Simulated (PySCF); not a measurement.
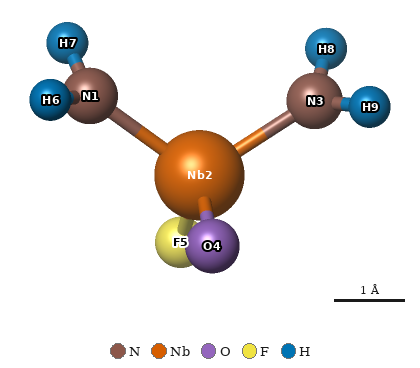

*The input geometry (ball-and-stick view, seen at a tilt; atoms are numbered from 1 in the order of the input). Sticks mark near contacts.*

Bond lengths as drawn: F–Nb 1.89 Å, H–N 1.01 Å, Nb–O 1.69 Å and N–Nb 1.97 Å.

NbN₂H₄OF: energy and gradient calculation (part 1 of 2)

NbN₂H₄OF, SMILES [NH2][Nb]([NH2])(=[O])[F], computed with HF/def2-TZVP, RHF, core potentials def2-svp (PySCF 2.14.0).

The geometry comes from this level: PBE0-D4/def2-TZVP. Figures and captions count atoms from 1; the log counts them from 0 in places.

### Input (job.py)
```python
from pyscf import gto

molecule = gto.M(
    atom='''
N   -1.349400  -0.971000  -0.260900
Nb   0.397900  -0.105300  -0.537600
N    0.860900   1.094300   0.954200
O    1.559500  -1.335400  -0.559900
F    0.357500   0.884900  -2.147200
H   -1.479300  -1.967500  -0.165600
H   -2.229900  -0.493400  -0.128600
H    0.312900   1.882600   1.269100
H    1.658400   0.964400   1.559400
''',
    max_memory=1860,
    basis='def2-tzvp',
    charge=0,
    ecp={'Nb': 'def2-svp'},
    verbose=4,
)

mf = molecule.RHF()
mf.conv_tol = 1e-10
mf.kernel()
if not mf.converged:
    mf = mf.newton().run(mf.mo_coeff, mf.mo_occ)

e_tot = mf.e_tot
print(f'total energy: {e_tot:.8f} hartree')
grad = mf.nuc_grad_method().kernel()
mf.analyze()
```

Launch command:
```bash
OMP_NUM_THREADS=1 python job.py
```

### What the program printed
```
PySCF version 2.14.0

[INPUT] num. atoms = 9
[INPUT] num. electrons = 48
[INPUT] charge = 0
[INPUT] spin (= nelec alpha-beta = 2S) = 0
[INPUT] symmetry False subgroup None
[INPUT] Mole.unit = angstrom
[INPUT] Symbol           X                Y                Z      unit          X                Y                Z       unit  Magmom
[INPUT]  1 N     -1.349400000000  -0.971000000000  -0.260900000000 AA   -2.549996432488  -1.834924066953  -0.493029545899 Bohr   0.0
[INPUT]  2 Nb     0.397900000000  -0.105300000000  -0.537600000000 AA    0.751922024964  -0.198988160917  -1.015916764566 Bohr   0.0
[INPUT]  3 N      0.860900000000   1.094300000000   0.954200000000 AA    1.626865220638   2.067927298112   1.803176668060 Bohr   0.0
[INPUT]  4 O      1.559500000000  -1.335400000000  -0.559900000000 AA    2.947027891259  -2.523540266744  -1.058057657144 Bohr   0.0
[INPUT]  5 F      0.357500000000   0.884900000000  -2.147200000000 AA    0.675577089532   1.672218647628  -4.057619934666 Bohr   0.0
[INPUT]  6 H     -1.479300000000  -1.967500000000  -0.165600000000 AA   -2.795471856069  -3.718036150082  -0.312938646228 Bohr   0.0
[INPUT]  7 H     -2.229900000000  -0.493400000000  -0.128600000000 AA   -4.213900285168  -0.932390869860  -0.243018779619 Bohr   0.0
[INPUT]  8 H      0.312900000000   1.882600000000   1.269100000000 AA    0.591295304376   3.557598402106   2.398251424686 Bohr   0.0
[INPUT]  9 H      1.658400000000   0.964400000000   1.559400000000 AA    3.133921804979   1.822451874531   2.946838918647 Bohr   0.0

nuclear repulsion = 216.127115802552
number of shells = 74
number of NR pGTOs = 276
number of NR cGTOs = 188
basis = def2-tzvp
ecp = {'Nb': 'def2-svp'}

******** <class 'pyscf.scf.hf.RHF'> ********
method = RHF
initial guess = minao
damping factor = 0
level_shift factor = 0
DIIS = <class 'pyscf.scf.diis.CDIIS'>
diis_start_cycle = 1
diis_space = 8
diis_damp = 0
SCF conv_tol = 1e-10
SCF conv_tol_grad = None
SCF max_cycles = 50
direct_scf = True
direct_scf_tol = 1e-13
Set gradient conv threshold to 1e-05
Initial guess from minao.
init E= -335.472713798907
  HOMO = -0.53741218291319  LUMO = -0.396682062777666  gap/eV = 3.82946
cycle= 1 E= -341.633442442139  delta_E= -6.16  |g|= 1.49  |ddm|= 4.73
  HOMO = -0.195596700806822  LUMO = 0.0380376760404886  gap/eV = 6.35752
cycle= 2 E= -341.989413084388  delta_E= -0.356  |g|= 1.03  |ddm|= 1.85
  HOMO = -0.383833014153943  LUMO = 0.0558081034442508  gap/eV = 11.96324
cycle= 3 E= -342.201136744585  delta_E= -0.212  |g|= 0.118  |ddm|= 0.801
  HOMO = -0.420758749756242  LUMO = 0.0570743430880472  gap/eV = 13.00250
cycle= 4 E= -342.206162254037  delta_E= -0.00503  |g|= 0.0622  |ddm|= 0.159
  HOMO = -0.410742833618677  LUMO = 0.0596063216217966  gap/eV = 12.79885
cycle= 5 E= -342.207422457767  delta_E= -0.00126  |g|= 0.0157  |ddm|= 0.0545
  HOMO = -0.413659948555903  LUMO = 0.0592121082801687  gap/eV = 12.86750
cycle= 6 E= -342.207683772433  delta_E= -0.000261  |g|= 0.00653  |ddm|= 0.0323
  HOMO = -0.413661227814476  LUMO = 0.0594421714745671  gap/eV = 12.87380
cycle= 7 E= -342.207719607493  delta_E= -3.58e-05  |g|= 0.00427  |ddm|= 0.0115
  HOMO = -0.414012441858507  LUMO = 0.0593998068632877  gap/eV = 12.88220
cycle= 8 E= -342.207726415507  delta_E= -6.81e-06  |g|= 0.00133  |ddm|= 0.0048
  HOMO = -0.414100578782676  LUMO = 0.0594255854362593  gap/eV = 12.88530
cycle= 9 E= -342.207727227876  delta_E= -8.12e-07  |g|= 0.000357  |ddm|= 0.00181
  HOMO = -0.414133217080192  LUMO = 0.0594149550468894  gap/eV = 12.88590
cycle= 10 E= -342.207727283499  delta_E= -5.56e-08  |g|= 0.000131  |ddm|= 0.000443
  HOMO = -0.414139407510202  LUMO = 0.0594166289083701  gap/eV = 12.88612
cycle= 11 E= -342.207727290934  delta_E= -7.43e-09  |g|= 4.99e-05  |ddm|= 0.000154
  HOMO = -0.414141926404799  LUMO = 0.0594174643966547  gap/eV = 12.88621
cycle= 12 E= -342.207727292273  delta_E= -1.34e-09  |g|= 1.62e-05  |ddm|= 6.82e-05
  HOMO = -0.414141638762064  LUMO = 0.0594173370811467  gap/eV = 12.88620
cycle= 13 E= -342.207727292499  delta_E= -2.25e-10  |g|= 8.21e-06  |ddm|= 2.46e-05
  HOMO = -0.414142245496624  LUMO = 0.0594173524115843  gap/eV = 12.88621
cycle= 14 E= -342.207727292577  delta_E= -7.76e-11  |g|= 3.33e-06  |ddm|= 1.82e-05
  HOMO = -0.414141975497763  LUMO = 0.0594174387850186  gap/eV = 12.88621
```

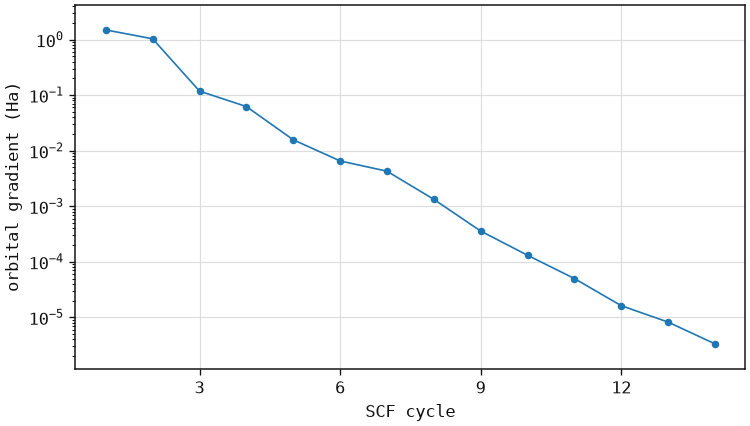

*Convergence of the self-consistent field: orbital gradient against the SCF cycle.*

The residual falls at every step.

```
Extra cycle  E= -342.207727292583  delta_E= -6.48e-12  |g|= 2.02e-06  |ddm|= 4.63e-06
converged SCF energy = -342.207727292583
total energy: -342.20772729 hartree

******** <class 'pyscf.grad.rhf.Gradients'> for <class 'pyscf.scf.hf.RHF'> ********
unit = Eh/Bohr
--------------- RHF gradients ---------------
         x                y                z
0 N     0.0124025259     0.0047616639    -0.0022905982
1 Nb    -0.0234870337     0.0230404913     0.0036202098
2 N    -0.0020091350    -0.0086478416    -0.0102400785
3 O     0.0208751635    -0.0225722931     0.0003856464
4 F     0.0005458918     0.0019109209    -0.0042444332
5 H    -0.0012082231    -0.0114821301     0.0010656249
6 H    -0.0096364718     0.0060248772     0.0016379006
7 H    -0.0067699520     0.0086941677     0.0032109844
8 H     0.0092872344    -0.0017298561     0.0068547437
----------------------------------------------
**** SCF Summaries ****
Total Energy =                        -342.207727292583002
Nuclear Repulsion Energy =             216.127115802551600
One-electron Energy =                 -920.535224100771643
Two-electron Energy =                  362.200381005637098
Two-electron Coulomb Energy =          401.403338537504737
DFT Exchange-Correlation Energy =      -39.202957531867639
HOMO-LUMO gap [eV] =                    12.886208025453881
**** MO energy ****
MO #1   energy= -26.259946702162   occ= 2
MO #2   energy= -20.5563474210255  occ= 2
MO #3   energy= -15.5588949742951  occ= 2
MO #4   energy= -15.5588766028744  occ= 2
MO #5   energy= -2.90507075205204  occ= 2
MO #6   energy= -1.84301157928901  occ= 2
MO #7   energy= -1.81371286716478  occ= 2
MO #8   energy= -1.80196989801981  occ= 2
MO #9   energy= -1.51320679375194  occ= 2
MO #10  energy= -1.19942319566033  occ= 2
MO #11  energy= -1.12968380073387  occ= 2
MO #12  energy= -1.12368207877483  occ= 2
MO #13  energy= -0.675488308482382 occ= 2
MO #14  energy= -0.672964272600186 occ= 2
MO #15  energy= -0.655164701855941 occ= 2
MO #16  energy= -0.636399975836557 occ= 2
MO #17  energy= -0.630276628633636 occ= 2
MO #18  energy= -0.583426959445409 occ= 2
MO #19  energy= -0.578933103318934 occ= 2
MO #20  energy= -0.518510549061415 occ= 2
MO #21  energy= -0.497619819521322 occ= 2
MO #22  energy= -0.493311449805728 occ= 2
MO #23  energy= -0.447162466298444 occ= 2
MO #24  energy= -0.414141975497763 occ= 2
MO #25  energy= 0.0594174387850186 occ= 0
MO #26  energy= 0.0824360347937854 occ= 0
MO #27  energy= 0.0884692734317728 occ= 0
MO #28  energy= 0.0930174924656435 occ= 0
MO #29  energy= 0.10450383163868   occ= 0
MO #30  energy= 0.110110936833839  occ= 0
MO #31  energy= 0.146107471824395  occ= 0
MO #32  energy= 0.146323693031583  occ= 0
MO #33  energy= 0.172863725816148  occ= 0
MO #34  energy= 0.19506062955038   occ= 0
MO #35  energy= 0.219542379794325  occ= 0
MO #36  energy= 0.221709527771405  occ= 0
MO #37  energy= 0.222324327835683  occ= 0
MO #38  energy= 0.301498349699333  occ= 0
MO #39  energy= 0.336641979263216  occ= 0
MO #40  energy= 0.380282464966494  occ= 0
MO #41  energy= 0.389419180370026  occ= 0
MO #42  energy= 0.395565332630788  occ= 0
MO #43  energy= 0.405025171616453  occ= 0
MO #44  energy= 0.417101609877226  occ= 0
MO #45  energy= 0.421688939313115  occ= 0
MO #46  energy= 0.433952839133523  occ= 0
MO #47  energy= 0.529079761224156  occ= 0
MO #48  energy= 0.541523334265159  occ= 0
MO #49  energy= 0.577758812883752  occ= 0
MO #50  energy= 0.588211768702964  occ= 0
MO #51  energy= 0.62433270986266   occ= 0
MO #52  energy= 0.660995308800326  occ= 0
MO #53  energy= 0.6863714831725    occ= 0
MO #54  energy= 0.688714876953267  occ= 0
MO #55  energy= 0.715676993158534  occ= 0
MO #56  energy= 0.737464928934878  occ= 0
MO #57  energy= 0.738532490809939  occ= 0
MO #58  energy= 0.761495401256054  occ= 0
MO #59  energy= 0.770266966796881  occ= 0
MO #60  energy= 0.788986600294845  occ= 0
MO #61  energy= 0.838227447251924  occ= 0
MO #62  energy= 0.879718220784067  occ= 0
MO #63  energy= 0.926791638391412  occ= 0
MO #64  energy= 0.935218975654495  occ= 0
MO #65  energy= 1.05345208005955   occ= 0
MO #66  energy= 1.09519097713305   occ= 0
MO #67  energy= 1.13296038306685   occ= 0
MO #68  energy= 1.14736035816046   occ= 0
MO #69  energy= 1.17584962714165   occ= 0
MO #70  energy= 1.20438188424873   occ= 0
MO #71  energy= 1.21830496160171   occ= 0
MO #72  energy= 1.23942244727272   occ= 0
MO #73  energy= 1.29395257944992   occ= 0
MO #74  energy= 1.29888259756075   occ= 0
MO #75  energy= 1.30695880388333   occ= 0
MO #76  energy= 1.3494877385432    occ= 0
MO #77  energy= 1.35297416414048   occ= 0
MO #78  energy= 1.39029070522268   occ= 0
MO #79  energy= 1.39416622829135   occ= 0
MO #80  energy= 1.4242156034334    occ= 0
MO #81  energy= 1.48873827557205   occ= 0
MO #82  energy= 1.53875046552662   occ= 0
MO #83  energy= 1.59210926534562   occ= 0
MO #84  energy= 1.60414726921317   occ= 0
MO #85  energy= 1.6304445198944    occ= 0
MO #86  energy= 1.66471273581101   occ= 0
MO #87  energy= 1.66902883586898   occ= 0
MO #88  energy= 1.75556823354529   occ= 0
MO #89  energy= 1.79910713542059   occ= 0
MO #90  energy= 1.87344983316421   occ= 0
MO #91  energy= 1.89469159929917   occ= 0
MO #92  energy= 1.98924467409486   occ= 0
MO #93  energy= 2.00763916947102   occ= 0
MO #94  energy= 2.03722606968345   occ= 0
MO #95  energy= 2.07850504750089   occ= 0
MO #96  energy= 2.11259719405779   occ= 0
MO #97  energy= 2.16796083421739   occ= 0
MO #98  energy= 2.17965798285433   occ= 0
MO #99  energy= 2.19178747420588   occ= 0
MO #100 energy= 2.19553714811063   occ= 0
MO #101 energy= 2.23480932278864   occ= 0
MO #102 energy= 2.23712743213599   occ= 0
MO #103 energy= 2.29503652215924   occ= 0
MO #104 energy= 2.34371669884752   occ= 0
MO #105 energy= 2.35052641961569   occ= 0
MO #106 energy= 2.38248489226865   occ= 0
MO #107 energy= 2.49904263779447   occ= 0
MO #108 energy= 2.53384144450347   occ= 0
MO #109 energy= 2.55124940839513   occ= 0
MO #110 energy= 2.55250144883836   occ= 0
MO #111 energy= 2.5968705808676    occ= 0
MO #112 energy= 2.60375314845265   occ= 0
MO #113 energy= 2.61825525856039   occ= 0
MO #114 energy= 2.70893001309301   occ= 0
MO #115 energy= 2.72251258098499   occ= 0
MO #116 energy= 2.76327886844589   occ= 0
MO #117 energy= 2.7854678198334    occ= 0
MO #118 energy= 2.92188580484601   occ= 0
MO #119 energy= 2.95153280101777   occ= 0
MO #120 energy= 3.05797470281171   occ= 0
MO #121 energy= 3.16975721545618   occ= 0
MO #122 energy= 3.19167443001755   occ= 0
MO #123 energy= 3.20253684542116   occ= 0
MO #124 energy= 3.26404471307062   occ= 0
MO #125 energy= 3.46614319364465   occ= 0
MO #126 energy= 3.49827108615574   occ= 0
MO #127 energy= 3.51747098837271   occ= 0
MO #128 energy= 3.57183120077712   occ= 0
MO #129 energy= 3.60197065350169   occ= 0
MO #130 energy= 3.78059345146628   occ= 0
MO #131 energy= 3.81174281879825   occ= 0
MO #132 energy= 4.06729029571355   occ= 0
MO #133 energy= 4.32431628737317   occ= 0
```

Timing: the PySCF run behind this (9 atoms in its input) needed 1.9 min on one thread of Intel Xeon at 2.7 GHz. The host was shared, so the time is rough.
